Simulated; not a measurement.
**Run report: BNH4ClF, geometry relaxation**

- system: BNH4ClF
- method: RKS PBE-D4/def2-SVP

The input holds or restrains some coordinates. It belongs to a series of runs on one base structure; here: pulled along the bonds that form and break, towards end A. Figures and captions count atoms from 1; the log counts them from 0 in places.

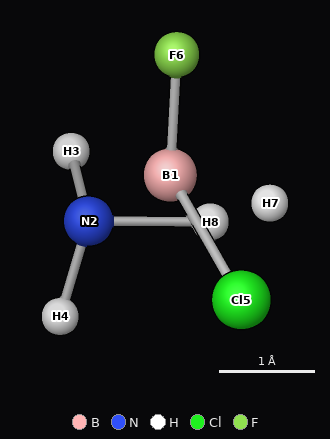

The starting structure (ball-and-stick view, seen at a tilt; atoms are numbered from 1 in the order of the input). Bond lengths as drawn: B–Cl 1.86 Å, B–F 1.32 Å and H–N 1.06 to 1.28 Å.

### Input file
```yaml
crystal:
  periodic: [false, false, false]
  atoms:
    - { symbol: B, position_ang: [0.0, 0.0, 0.0] }
    - { symbol: "N", position_ang: [0.0, 0.0, 1.9] }
    - { symbol: H, position_ang: [-0.877, -0.2713, 2.43] }
    - { symbol: H, position_ang: [0.877, 0.2713, 2.43] }
    - { symbol: Cl, position_ang: [1.6108, 0.0, -0.93] }
    - { symbol: F, position_ang: [-1.1431, 0.0, -0.66] }
    - { symbol: H, position_ang: [0.3134, -1.3788, 0.4698] }
    - { symbol: H, position_ang: [0.258, -1.135, 1.3606] }
basis:
  gaussian: { orbitals: def2-SVP }
hamiltonian:
  xc: pbe
  dispersion: d4
relax:
  f_tol: 0.15
  max_steps: 25
  restrain:
    - { distance: [0, 6], at: 2.39, k: 30.0 }
    - { distance: [7, 1], at: 2.26, k: 30.0 }
    - { distance: [0, 1], at: 1.55, k: 30.0 }
    - { distance: [7, 6], at: 0.66, k: 30.0 }
output:
  orbitals: {}
```

Run as:
```bash
dft run input.yaml --threads 1 --pin off --max-ram 2048MiB --backend cpu --events-out ev --progress --plain --runs-dir out
```

### Output
```
The last accepted step is kept in [file] (removed where the run ends without a failure and the disk answers)
Engine: dft, aarch64-unknown-linux-gnu
Functional definition: PBE
  parameter kappa = 0.804
  parameter beta = 0.06672455060314922
  exchange = pbe_x(kappa = kappa, mu = beta*pi^2/3)
  correlation = pbe_c(beta = beta)
901 factors; their error is unknown
mean field evaluation 1: about -17445.8733 eV, gradient 5.7e1 eV
mean field evaluation 2: about -17419.2335 eV, gradient 1.1e2 eV
mean field evaluation 4: about -17452.2527 eV, gradient 9.0e0 eV
mean field evaluation 8: about -17452.3898 eV, gradient 2.4e-1 eV
mean field evaluation 16: about -17452.3442 eV, gradient 9.4e-5 eV
mean field -17452.34415925 eV, -641.3618182285 hartree, gradient 2.0e-5 eV, S^2 0.000000; 0 other end points of the search recorded, 0 dependent functions left out
the calculation of the forces begins
reference -17452.34419025 eV, -641.3618193677 hartree; 21, 21 occupied and 59, 59 virtual orbitals, 901 factors
relax step   1: F+E_penalty+E_count = -17452.47325716 eV  Δ(F+E_penalty+E_count) = +0.000e0 eV  max|allowed force component| = 3.900e0 eV/Å  E_restraint = 29.36524736 eV  max|allowed force component, restraints' pulls added| = 2.663e1 eV/Å  Δτ_max = 0.0000 Å  (27 SCF iters, accepted)
  distance B 0 - H 6 = 1.4900 Å
  distance H 7 - N 1 = 1.2829 Å
  distance B 0 - N 1 = 1.9000 Å
  distance H 7 - H 6 = 0.9252 Å
these checks for a lower state are left out or cut short: starts, cluster_reference, orbital_swaps, neighbouring_geometries, increment
901 factors; their error is unknown
mean field -17452.42366642 eV, -641.3647400632 hartree, gradient 2.0e-5 eV, S^2 0.000000; 0 other end points of the search recorded, 0 dependent functions left out
[... from here on the field's lines of each further geometry are left out, up to the last ...]
relax step   2: F+E_penalty+E_count = -17452.55904185 eV  Δ(F+E_penalty+E_count) = -8.578e-2 eV  max|allowed force component| = 2.940e0 eV/Å  E_restraint = 13.89929023 eV  max|allowed force component, restraints' pulls added| = 2.010e1 eV/Å  Δτ_max = 0.1947 Å  (35 SCF iters, accepted)
relax step   3: F+E_penalty+E_count = -17453.42374187 eV  Δ(F+E_penalty+E_count) = -8.647e-1 eV  max|allowed force component| = 2.954e0 eV/Å  E_restraint = 3.46810094 eV  max|allowed force component, restraints' pulls added| = 1.079e1 eV/Å  Δτ_max = 0.1948 Å  (34 SCF iters, accepted)
relax step   4: F+E_penalty+E_count = -17454.70277771 eV  Δ(F+E_penalty+E_count) = -1.279e0 eV  max|allowed force component| = 2.651e0 eV/Å  E_restraint = 0.13273353 eV  max|allowed force component, restraints' pulls added| = 2.988e0 eV/Å  Δτ_max = 0.1946 Å  (36 SCF iters, accepted)
relax step   5: F+E_penalty+E_count = -17455.29981431 eV  Δ(F+E_penalty+E_count) = -5.970e-1 eV  max|allowed force component| = 1.764e0 eV/Å  E_restraint = 0.14794933 eV  max|allowed force component, restraints' pulls added| = 2.304e0 eV/Å  Δτ_max = 0.1999 Å  (32 SCF iters, accepted)
relax step   6: F+E_penalty+E_count = -17455.45965642 eV  Δ(F+E_penalty+E_count) = -1.598e-1 eV  max|allowed force component| = 1.498e0 eV/Å  E_restraint = 0.15171146 eV  max|allowed force component, restraints' pulls added| = 1.807e0 eV/Å  Δτ_max = 0.0726 Å  (27 SCF iters, accepted)
relax step   7: F+E_penalty+E_count = -17455.65439364 eV  Δ(F+E_penalty+E_count) = -1.947e-1 eV  max|allowed force component| = 2.288e0 eV/Å  E_restraint = 0.13981515 eV  max|allowed force component, restraints' pulls added| = 6.665e-1 eV/Å  Δτ_max = 0.1735 Å  (28 SCF iters, accepted)
relax step   8: F+E_penalty+E_count = -17455.70457080 eV  Δ(F+E_penalty+E_count) = -5.018e-2 eV  max|allowed force component| = 2.479e0 eV/Å  E_restraint = 0.14241711 eV  max|allowed force component, restraints' pulls added| = 3.255e-1 eV/Å  Δτ_max = 0.0860 Å  (28 SCF iters, accepted)
relax step   9: F+E_penalty+E_count = -17455.72428589 eV  Δ(F+E_penalty+E_count) = -1.972e-2 eV  max|allowed force component| = 2.363e0 eV/Å  E_restraint = 0.14906934 eV  max|allowed force component, restraints' pulls added| = 1.032e-1 eV/Å  Δτ_max = 0.0680 Å  (28 SCF iters, accepted)
relax step  10: F+E_penalty+E_count = -17455.71471133 eV  Δ(F+E_penalty+E_count) = +9.575e-3 eV  max|allowed force component| = 2.056e0 eV/Å  E_restraint = 0.18133833 eV  max|allowed force component, restraints' pulls added| = 1.712e0 eV/Å  Δτ_max = 0.1990 Å  (32 SCF iters, rejected (line search))
relax step  11: F+E_penalty+E_count = -17455.74163531 eV  Δ(F+E_penalty+E_count) = -1.735e-2 eV  max|allowed force component| = 2.239e0 eV/Å  E_restraint = 0.16188766 eV  max|allowed force component, restraints' pulls added| = 2.918e-1 eV/Å  Δτ_max = 0.0962 Å  (28 SCF iters, accepted)
relax step  12: F+E_penalty+E_count = -17455.75386012 eV  Δ(F+E_penalty+E_count) = -1.222e-2 eV  max|allowed force component| = 2.010e0 eV/Å  E_restraint = 0.18061846 eV  max|allowed force component, restraints' pulls added| = 7.323e-1 eV/Å  Δτ_max = 0.0975 Å  (27 SCF iters, rejected (line search))
the calculation of the forces begins
reference -17455.60907628 eV, -641.4818017165 hartree; 21, 21 occupied and 59, 59 virtual orbitals, 901 factors
relax step  13: F+E_penalty+E_count = -17455.74207876 eV  Δ(F+E_penalty+E_count) = -4.435e-4 eV  max|allowed force component| = 2.243e0 eV/Å  E_restraint = 0.15595942 eV  max|allowed force component, restraints' pulls added| = 1.199e-1 eV/Å  Δτ_max = 0.0487 Å  (26 SCF iters, accepted)
```

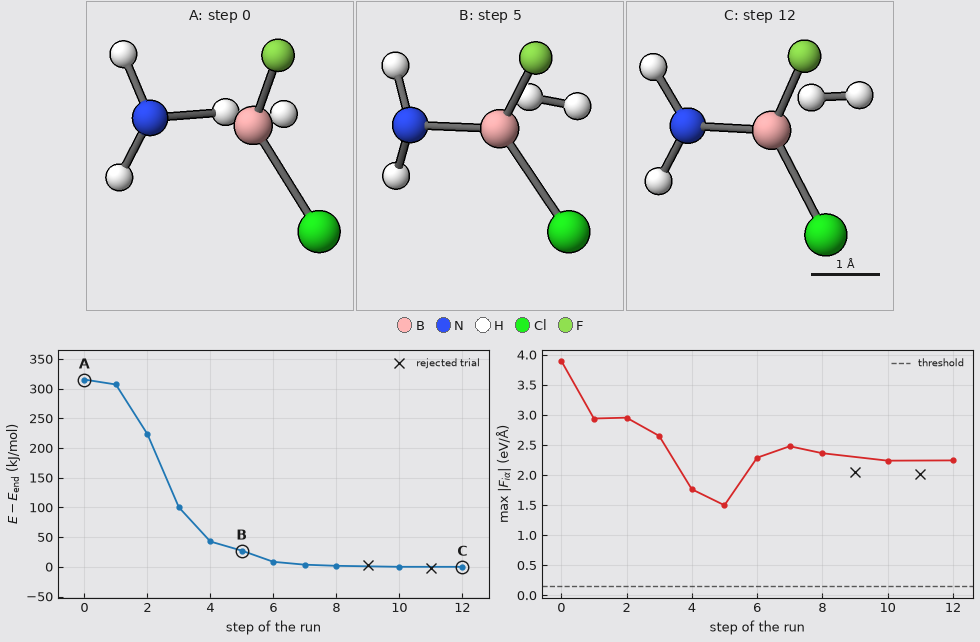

Frames of the restrained relaxation (ball-and-stick view, seen at a tilt) above the curves, on which the letters mark them (the first geometry is step 0 here and step 1 in the log).

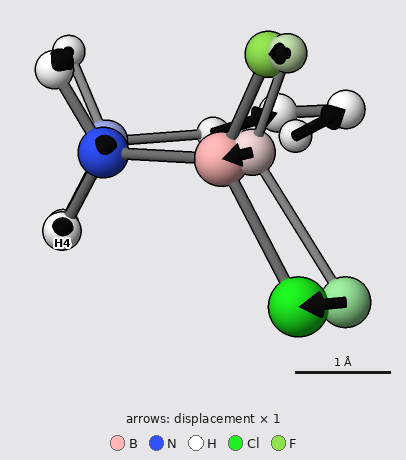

Start (faint) and end (solid) with the displacements as black arrows, at true length (ball-and-stick view, seen at a tilt). The two geometries are laid on each other by the best rigid fit. H7 moves most after the best rigid fit: 0.83 Å. By element the largest moves are H 0.83 Å, Cl 0.52 Å, B 0.33 Å, N 0.32 Å, F 0.27 Å. Among the contacts that change: N2–H8 1.283 → 2.271 Å, B1–N2 1.900 → 1.472 Å, H7–H8 0.925 → 0.724 Å, B1–Cl5 1.860 → 1.774 Å. Among the angles that change: H3–N2–H4 120.0° → 115.8°. The energy falls by 315.4 kJ/mol in 12 geometry steps. Largest force component: 3.9 eV/Å at the start, 2.2 eV/Å at the end. The line search rejected the trial steps at points 9, 11 (counted from 0) and went back. (Atoms are counted from 1 in the order of the input.)

```
  distance B 0 - H 6 = 2.4011 Å
  distance H 7 - N 1 = 2.2712 Å
  distance B 0 - N 1 = 1.4722 Å
  distance H 7 - H 6 = 0.7240 Å
901 factors; their error is unknown
mean field -17455.60904732 eV, -641.4818006521 hartree, gradient 2.2e-5 eV, S^2 0.000000; 1 other end points of the search recorded, 0 dependent functions left out
the calculation of the forces begins
reference -17455.60907628 eV, -641.4818017165 hartree; 21, 21 occupied and 59, 59 virtual orbitals, 901 factors
Total energy: -17455.74210772 eV, -641.4866905319 hartree
Atom 0 at     0.025001     0.163657     0.267320 Å, force    -0.083655     0.591256     2.243435 eV/Å
Atom 1 at     0.002503     0.294164     1.733537 Å, force     0.007052     0.073813    -2.197790 eV/Å
Atom 2 at    -0.864240     0.219464     2.264854 Å, force    -0.003574    -0.004590    -0.006588 eV/Å
Atom 3 at     0.832893     0.531088     2.272077 Å, force     0.003347     0.016535     0.000475 eV/Å
Atom 4 at     1.529023     0.419963    -0.638532 Å, force    -0.040492    -0.034705     0.031514 eV/Å
Atom 5 at    -1.108310    -0.073098    -0.399207 Å, force     0.046816    -0.035171     0.020353 eV/Å
Atom 6 at     0.334631    -2.211437     0.435233 Å, force     0.140025    -1.181684    -1.543256 eV/Å
Atom 7 at     0.287599    -1.857602     1.065118 Å, force    -0.069519     0.574547     1.451858 eV/Å
Dipole moment:    -0.027824     0.044309     0.539659 e Å
```

### Trajectory as extended XYZ (Å, eV, eV/Å), 13 frames, from step=1 to step=13
```
8
Properties=species:S:1:pos:R:3:forces:R:3 step=1 energy=-17452.47326
B     0.0000    0.0000    0.0000    2.0200  -3.9000   1.7475
N     0.0000    0.0000    1.9000    0.3697   0.1218  -0.1587
H    -0.8770   -0.2713    2.4300    1.0553   1.0455  -0.3957
H     0.8770    0.2713    2.4300   -1.4805   0.1853  -0.3018
Cl    1.6108    0.0000   -0.9300   -0.7495   1.3685   0.5475
F    -1.1431    0.0000   -0.6600   -0.4702   1.0131   0.2770
H     0.3134   -1.3788    0.4698   -0.4468  -1.2343  -2.5979
H     0.2580   -1.1350    1.3606   -0.2979   1.4001   0.8822
8
Properties=species:S:1:pos:R:3:forces:R:3 step=2 energy=-17452.55904
B    -0.0148    0.1216    0.0470    1.3108  -1.6619   2.9400
N    -0.0327    0.1417    1.8765   -0.2880   1.4055  -1.4841
H    -0.8641   -0.2535    2.4228    1.3236   0.9610  -1.0681
H     0.8623    0.2797    2.4274   -1.3533   0.0651  -0.8578
Cl    1.5955    0.0188   -0.9172   -1.5489   0.9054   1.1329
F    -1.1443    0.0155   -0.6507    0.5466   0.4964   0.9022
H     0.3471   -1.5617    0.5275    0.1161  -1.9617  -1.3340
H     0.2902   -1.2759    1.2671   -0.1069  -0.2098  -0.2311
8
Properties=species:S:1:pos:R:3:forces:R:3 step=3 energy=-17453.42374
B    -0.0323    0.2709    0.1314    0.7354  -1.5572   2.7759
N    -0.0756    0.3164    1.8335   -0.0376   0.0688  -1.8611
H    -0.8434   -0.2415    2.3963    1.5942   1.4766  -1.7852
H     0.8461    0.2797    2.4053   -1.7060   0.1800  -1.5588
Cl    1.5636    0.0258   -0.8913   -1.5922   1.0233   1.4574
F    -1.1251    0.0152   -0.6277    0.8043   0.7884   1.4041
H     0.3804   -1.7271    0.5584    0.4183  -2.4112  -2.9540
H     0.3254   -1.4531    1.1943   -0.2163   0.4314   2.5216
8
Properties=species:S:1:pos:R:3:forces:R:3 step=4 energy=-17454.70278
B    -0.0430    0.3482    0.2401    0.5253  -1.7085   0.8492
N    -0.0994    0.4329    1.7643    0.3318  -0.7944  -1.3173
H    -0.7874   -0.1715    2.3077    0.3177   1.1269  -1.2951
H     0.7825    0.2920    2.3256   -0.5884   0.5640  -1.1329
Cl    1.5177    0.0797   -0.8280   -1.1711   0.9998   1.4711
F    -1.1110    0.0625   -0.5612    0.5048   0.8435   1.4771
H     0.4179   -1.9134    0.5558    0.3215  -1.6553  -2.6508
H     0.3619   -1.6442    1.1961   -0.2417   0.6238   2.5987
8
Properties=species:S:1:pos:R:3:forces:R:3 step=5 energy=-17455.29981
B    -0.0167    0.1692    0.2708    0.3724   1.1804   0.5874
N    -0.0730    0.4614    1.7542    0.1135  -1.2692  -1.7638
H    -0.8051   -0.0641    2.2891    0.2919   0.7061  -0.6126
H     0.8134    0.3371    2.2809   -0.3267   0.2424  -0.5032
Cl    1.5245    0.2464   -0.7802   -1.0010   0.0433   1.2351
F    -1.1249    0.0847   -0.5053    0.4880  -0.1515   1.0989
H     0.4899   -2.0976    0.5847    0.4645  -1.1314  -0.9895
H     0.2308   -1.6508    1.1063   -0.4026   0.3799   0.9477
8
Properties=species:S:1:pos:R:3:forces:R:3 step=6 energy=-17455.45966
B    -0.0110    0.2169    0.2755    0.2366   0.6944   0.1354
N    -0.0673    0.4700    1.7355    0.2161  -0.9858  -1.4978
H    -0.7863   -0.0662    2.2565   -0.0366   0.5577  -0.4135
H     0.8132    0.3371    2.2562   -0.0804   0.2969  -0.3543
Cl    1.5253    0.2906   -0.7677   -0.9475   0.0832   1.1570
F    -1.1212    0.0632   -0.4901    0.5306   0.0213   1.0276
H     0.4684   -2.1148    0.5890    0.4762  -1.0543  -1.0602
H     0.2179   -1.7106    1.1455   -0.3950   0.3865   1.0057
8
Properties=species:S:1:pos:R:3:forces:R:3 step=7 energy=-17455.65439
B    -0.0179    0.2096    0.2449   -0.3847   0.5697   1.9588
N    -0.0287    0.4277    1.7108   -0.7013  -0.4180  -2.2880
H    -0.8505    0.0933    2.2331    0.2135   0.2508  -0.1217
H     0.8408    0.2982    2.2115    0.3410   0.1005   0.2362
Cl    1.5206    0.3080   -0.6355   -0.1657   0.0692  -0.0720
F    -1.1755    0.0175   -0.4248    0.6351   0.1160   0.3284
H     0.4703   -2.1219    0.5340    0.4435  -1.1731  -1.2925
H     0.2800   -1.7462    1.1264   -0.3814   0.4849   1.2508
8
Properties=species:S:1:pos:R:3:forces:R:3 step=8 energy=-17455.70457
B    -0.0121    0.1988    0.2450    0.0979   0.5192   2.4787
N    -0.0299    0.3603    1.7128   -0.0929  -0.0374  -2.3142
H    -0.8663    0.1716    2.2647   -0.0458   0.0494  -0.0489
H     0.8354    0.3732    2.2422    0.1537   0.0841   0.1051
Cl    1.5172    0.3243   -0.6449   -0.0672   0.0624  -0.0239
F    -1.1509    0.0066   -0.4148   -0.1173  -0.0085  -0.1246
H     0.4574   -2.1425    0.4895    0.4574  -1.2064  -1.5430
H     0.2884   -1.8061    1.1059   -0.3858   0.5372   1.4709
8
Properties=species:S:1:pos:R:3:forces:R:3 step=9 energy=-17455.72429
B    -0.0034    0.1886    0.2537   -0.0175   0.4836   2.3629
N    -0.0192    0.3220    1.7209   -0.0958   0.0588  -2.2869
H    -0.8721    0.2015    2.2658   -0.0226   0.0337  -0.0211
H     0.8334    0.4388    2.2597    0.0972   0.0448   0.0641
Cl    1.5174    0.3379   -0.6441   -0.0271   0.0475  -0.0152
F    -1.1447   -0.0013   -0.4110   -0.0046  -0.0171  -0.0151
H     0.4351   -2.1631    0.4635    0.3964  -1.1899  -1.6105
H     0.2926   -1.8383    1.0919   -0.3260   0.5386   1.5218
8
Properties=species:S:1:pos:R:3:forces:R:3 step=10 energy=-17455.71471 accepted=F
B     0.0340    0.1478    0.2840   -0.1646   0.4572   2.0563
N     0.0126    0.2498    1.7476    0.6867   0.8384  -0.6012
H    -0.8763    0.2784    2.2814    0.5232  -0.0828  -0.4602
H     0.8325    0.6334    2.3012   -1.1783  -0.6297  -0.9484
Cl    1.5332    0.4090   -0.6254   -0.0210  -0.0085   0.0181
F    -1.1008   -0.1028   -0.3776    0.0787   0.0029  -0.0022
H     0.3405   -2.2397    0.3777    0.1788  -1.0470  -1.4003
H     0.2633   -1.8897    1.0113   -0.1037   0.4696   1.3379
8
Properties=species:S:1:pos:R:3:forces:R:3 step=11 energy=-17455.74163
B     0.0229    0.1600    0.2613   -0.1267   0.7504   2.2240
N    -0.0022    0.3098    1.7256   -0.0378  -0.0222  -2.2390
H    -0.8658    0.2228    2.2596   -0.0078  -0.0188  -0.0013
H     0.8389    0.4829    2.2683    0.0645   0.0588   0.0469
Cl    1.5248    0.4338   -0.6454   -0.0581  -0.0958   0.0394
F    -1.1151   -0.0617   -0.4044    0.0906  -0.0671   0.0286
H     0.3553   -2.2111    0.4546    0.1968  -1.1420  -1.4304
H     0.2803   -1.8502    1.0809   -0.1215   0.5368   1.3318
8
Properties=species:S:1:pos:R:3:forces:R:3 step=12 energy=-17455.75386 accepted=F
B     0.0374    0.1766    0.2770   -0.1565   0.2002   2.0073
N     0.0083    0.2997    1.7426    0.4077   0.2606  -2.0102
H    -0.8572    0.2123    2.2718   -0.0613  -0.0242   0.0090
H     0.8346    0.5689    2.2898   -0.3113  -0.0630  -0.2301
Cl    1.5407    0.4368   -0.6401   -0.1590   0.0376   0.1377
F    -1.0797   -0.1514   -0.3904    0.1933   0.2112   0.1329
H     0.2716   -2.2138    0.4083    0.0063  -0.9792  -1.1508
H     0.2835   -1.8429    1.0413    0.0808   0.3568   1.1043
8
Properties=species:S:1:pos:R:3:forces:R:3 step=13 energy=-17455.74208
B     0.0250    0.1637    0.2673   -0.0837   0.5913   2.2434
N     0.0025    0.2942    1.7335    0.0071   0.0738  -2.1978
H    -0.8642    0.2195    2.2649   -0.0036  -0.0046  -0.0066
H     0.8329    0.5311    2.2721    0.0033   0.0165   0.0005
Cl    1.5290    0.4200   -0.6385   -0.0405  -0.0347   0.0315
F    -1.1083   -0.0731   -0.3992    0.0468  -0.0352   0.0204
H     0.3346   -2.2114    0.4352    0.1400  -1.1817  -1.5433
H     0.2876   -1.8576    1.0651   -0.0695   0.5745   1.4519
```

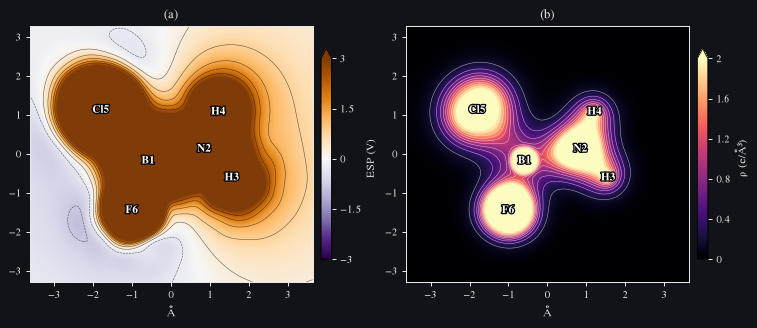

(a) molecular electrostatic potential; (b) electron density on the plane of atoms B1, N2 and H3. The section cuts through B, N, H, Cl and F sites. B–F (1.34 Å): ρ at the midpoint is about 2.1 e/Å³. B–N (1.47 Å): ρ at the midpoint is about 1.7 e/Å³. B–Cl (1.77 Å): ρ at the midpoint is about 1.3 e/Å³. N–H (1.02 Å): ρ at the midpoint is about 2.8 e/Å³, with its minimum of 2.2 e/Å³ about 0.8 Å from N.

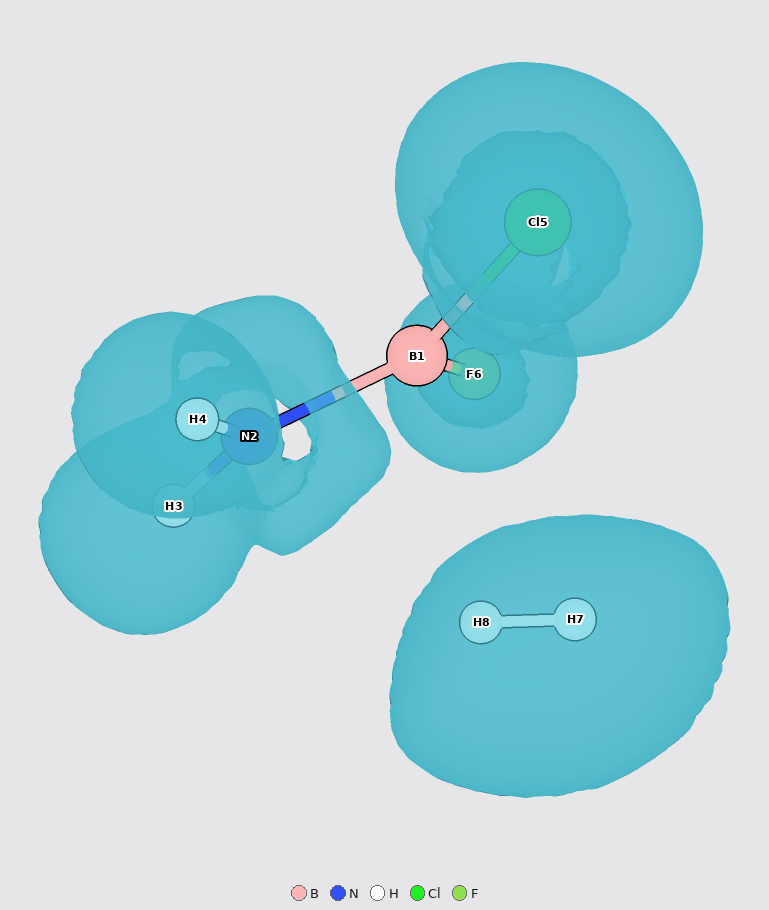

Isosurface of the ELF at 0.8 (cyan), seen face on. Core shells and regions of very low density are left out. Profiles from the grid: B1···H8 (2.19 Å): the ELF is only about 0.15 between them (a non-bonded, intermolecular contact). B–F (1.34 Å): the ELF peaks at about 0.85 between the atoms (a polar covalent bond).

### Results in brief

```json
{"quantity": "outcome", "value": "converged under the restraints of the input"}
{"quantity": "total energy", "value": "−17455.7421 eV"}
{"quantity": "mean-field energy", "value": "−17455.6091 eV"}
{"quantity": "largest force (length of the vector) at the end, held atoms and coordinates included", "value": "2.322 eV/Å"}
{"quantity": "hardware", "value": "1 thread of Arm Neoverse V2, 24 GiB of memory available, shared host"}
{"quantity": "wall time", "value": "31 s"}
{"quantity": "peak memory", "value": "0.14 GiB"}
```
